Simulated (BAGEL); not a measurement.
# FCI/3-21G (density fitting with cc-pvqz-jkfit) run of PH2 (SMILES [PH2])

Aim: the vertical doublet–quartet gap of PH2 at FCI/3-21G (density fitting with cc-pvqz-jkfit), from 2 runs. 

The results are computed with BAGEL 1.2.2.

3 further runs of the same task are left out: 1 that didn't finish, 2 set aside as unsound or not needed.

### 1 The molecule

The species is PH2 (3 atoms), meant as a doublet with charge 0. SMILES: `[PH2]`. The shape is that of a PBE0-D4/def2-TZVP optimisation.

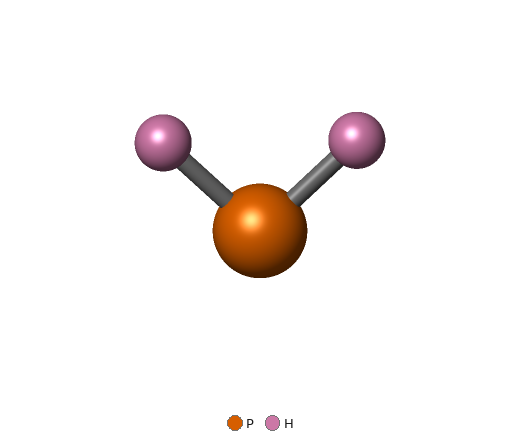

The structure, seen from a chosen angle (phosphorus orange, hydrogen pink).

### 2 The energy at FCI/3-21G (density fitting with cc-pvqz-jkfit)

Contents of fci.json:

```json
{ "bagel": [

{
  "title": "molecule",
  "basis": "3-21g",
  "df_basis": "cc-pvqz-jkfit",
  "angstrom": true,
  "geometry": [
    { "atom": "P", "xyz": [       0.525730,      -0.309370,       0.258210 ] },
    { "atom": "H", "xyz": [       0.114640,       1.051490,       0.176750 ] },
    { "atom": "H", "xyz": [      -0.640370,      -0.742120,      -0.434970 ] }
  ]
},

{ "title": "hf", "charge": 1 },

{ "title": "fci", "nstate": 1, "ncore": 5, "nspin": 1 }

]}
```

Run with:

```console
$ BAGEL_NUM_THREADS=1 BAGEL fci.json > fci.out
```

The program printed:

```text
* using 1 threads per process

  ===============================================================
  ===============================================================

  *** Geometry ***

  { "atom" : "P", "xyz" : [      0.993486,     -0.584625,      0.487946 ] },
  { "atom" : "H", "xyz" : [      0.216638,      1.987028,      0.334009 ] },
  { "atom" : "H", "xyz" : [     -1.210124,     -1.402404,     -0.821974 ] },

  Number of auxiliary basis functions:      250

  Since a DF basis is specified, we compute 2- and 3-index integrals:
    o Being stored without compression. Storage requirement is 0.001 GB

  Number of basis functions:       17
  Number of electrons      :       17

    * METHOD: MOLECULE                             0.03

  *** RHF ***

  === Nuclear Repulsion ===
    11.4083856825

      * DIIS with orbital gradients will be used.

  === RHF iteration (3-21g) ===
      0       -339.73835262          0.01961654           0.00
      1       -339.76658774          0.00397293           0.00
      2       -339.76726682          0.00062148           0.00
      3       -339.76730910          0.00016015           0.00
      4       -339.76731279          0.00002355           0.00
      5       -339.76731285          0.00000167           0.00
      6       -339.76731285          0.00000014           0.00
      7       -339.76731285          0.00000002           0.00
      8       -339.76731285          0.00000000           0.00
    * SCF iteration converged.

    * Permanent dipole moment:
           (    0.443431,    -0.260939,     0.217792) a.u.

    * METHOD: HF                                   0.04

  ---------------------------
        FCI calculation
  ---------------------------

  Performs exactly the same way as Knowles & Handy 1984 CPL

  o alpha-beta strings
      length:           715
  o size of the space
      determinant space:  108900
      spin-adapted space: 56628

  o single displacement lists (alpha)
      length:         17820
  o single displacement lists (beta)
      length:          6600
 Constructing space of all determinants that can formed by removing 1 electron from 4 alpha and 3 beta electrons.

 Space is made up of 4 determinants.
  o forming links

     guess   0:   closed 111.........         open ...1........

  === FCI iteration ===

      0  0      -340.09323202     1.14e-03      0.10
      1  0      -340.17671007     4.28e-04      0.10
      2  0      -340.18554374     1.22e-04      0.10
      3  0      -340.18619867     3.19e-05      0.10
      4  0      -340.18624971     9.99e-06      0.10
      5  0      -340.18625424     2.67e-06      0.10
      6  0      -340.18625455     6.83e-07      0.10
      7  0      -340.18625457     1.85e-07      0.10
      8  0      -340.18625457     4.68e-08      0.10
      9  0      -340.18625457     1.12e-08      0.10
     10  0      -340.18625457     2.65e-09      0.10
     11  0      -340.18625457     6.63e-10      0.10
     12  0      -340.18625457     1.72e-10      0.10
     13  0 *    -340.18625457     4.09e-11      0.09

     * ci vector, state   0, <S^2> = 0.7500
       222a........    -0.9620221529
       22aa....b...     0.0716825812
       22.a2.......    -0.0708519095
       2.2a2.......    -0.0655927742
       22ba....a...    -0.0641006533
       2a2ab.......     0.0632545966
       a22a.b......     0.0576338590

    * METHOD: FCI                                  1.41

  ===============================================================
```

It took 1.6 s on 1 thread of Arm Neoverse V2, shared host.

### 3 The quartet

Contents of calc.json:

```json
{ "bagel" : [

{
  "title" : "molecule",
  "basis" : "3-21g",
  "df_basis" : "cc-pvqz-jkfit",
  "angstrom" : true,
  "geometry" : [
    { "atom" : "P", "xyz" : [       0.525730,      -0.309370,       0.258210 ] },
    { "atom" : "H", "xyz" : [       0.114640,       1.051490,       0.176750 ] },
    { "atom" : "H", "xyz" : [      -0.640370,      -0.742120,      -0.434970 ] }
  ]
},

{ "title" : "hf", "charge" : 1 },

{ "title" : "fci", "nstate" : 1, "charge" : 0, "ncore" : 5, "nspin" : 3 }

]}
```

Run with:

```console
$ BAGEL_NUM_THREADS=1 BAGEL calc.json > calc.out
```

The program printed:

```text
* using 1 threads per process

  ===============================================================
  ===============================================================

  *** Geometry ***

  { "atom" : "P", "xyz" : [      0.993486,     -0.584625,      0.487946 ] },
  { "atom" : "H", "xyz" : [      0.216638,      1.987028,      0.334009 ] },
  { "atom" : "H", "xyz" : [     -1.210124,     -1.402404,     -0.821974 ] },

  Number of auxiliary basis functions:      250

  Since a DF basis is specified, we compute 2- and 3-index integrals:
    o Being stored without compression. Storage requirement is 0.001 GB

  Number of basis functions:       17
  Number of electrons      :       17

    * METHOD: MOLECULE                             0.03

  *** RHF ***

  === Nuclear Repulsion ===
    11.4083856825

      * DIIS with orbital gradients will be used.

  === RHF iteration (3-21g) ===
      0       -339.73835262          0.01961654           0.00
      1       -339.76658774          0.00397293           0.00
      2       -339.76726682          0.00062148           0.00
      3       -339.76730910          0.00016015           0.00
      4       -339.76731279          0.00002355           0.00
      5       -339.76731285          0.00000167           0.00
      6       -339.76731285          0.00000014           0.00
      7       -339.76731285          0.00000002           0.00
      8       -339.76731285          0.00000000           0.00
    * SCF iteration converged.

    * Permanent dipole moment:
           (    0.443431,    -0.260939,     0.217792) a.u.

    * METHOD: HF                                   0.04

  ---------------------------
        FCI calculation
  ---------------------------

  Performs exactly the same way as Knowles & Handy 1984 CPL

  o alpha-beta strings
      length:           858
  o size of the space
      determinant space:  52272
      spin-adapted space: 41184

  o single displacement lists (alpha)
      length:         31680
  o single displacement lists (beta)
      length:          1452
 Constructing space of all determinants that can formed by removing 1 electron from 5 alpha and 2 beta electrons.

 Space is made up of 4 determinants.
  o forming links

     guess   0:   closed 11..........         open ..111.......

  === FCI iteration ===

      0  0      -339.87746609     1.39e-03      0.05
      1  0      -339.94105963     4.50e-04      0.05
      2  0      -339.94631122     1.35e-04      0.05
      3  0      -339.94688293     4.82e-05      0.05
      4  0      -339.94696039     1.94e-05      0.05
      5  0      -339.94697274     7.48e-06      0.05
      6  0      -339.94697413     2.08e-06      0.05
      7  0      -339.94697423     5.68e-07      0.05
      8  0      -339.94697424     1.70e-07      0.05
      9  0      -339.94697424     5.17e-08      0.05
     10  0      -339.94697424     1.53e-08      0.06
     11  0      -339.94697424     3.93e-09      0.05
     12  0      -339.94697424     8.92e-10      0.05
     13  0      -339.94697424     2.13e-10      0.05
     14  0 *    -339.94697424     5.91e-11      0.05

     * ci vector, state   0, <S^2> = 3.7500
       22aaa.......     0.9589833667
       2a2a.a......    -0.1707625387
       2aaa.2......    -0.0693265728
       22a.a....a..     0.0614179956
       2.aaa2......     0.0549640867

    * METHOD: FCI                                  0.81

  ===============================================================
```

Run time: 1.1 s. Hardware: 1 thread of Arm Neoverse V2, shared host.

### 4 What came out

Level: FCI/3-21G (density fitting with cc-pvqz-jkfit), 5 core orbitals frozen.

| quantity | value |
| --- | --- |
| doublet: total energy | -340.18625 Eh |
| quartet: total energy | -339.94697 Eh |
| vertical energy of the quartet above the doublet | 6.511 eV |

**Reading.** At this shape the quartet lies 6.51 eV (628 kJ/mol) above the doublet.
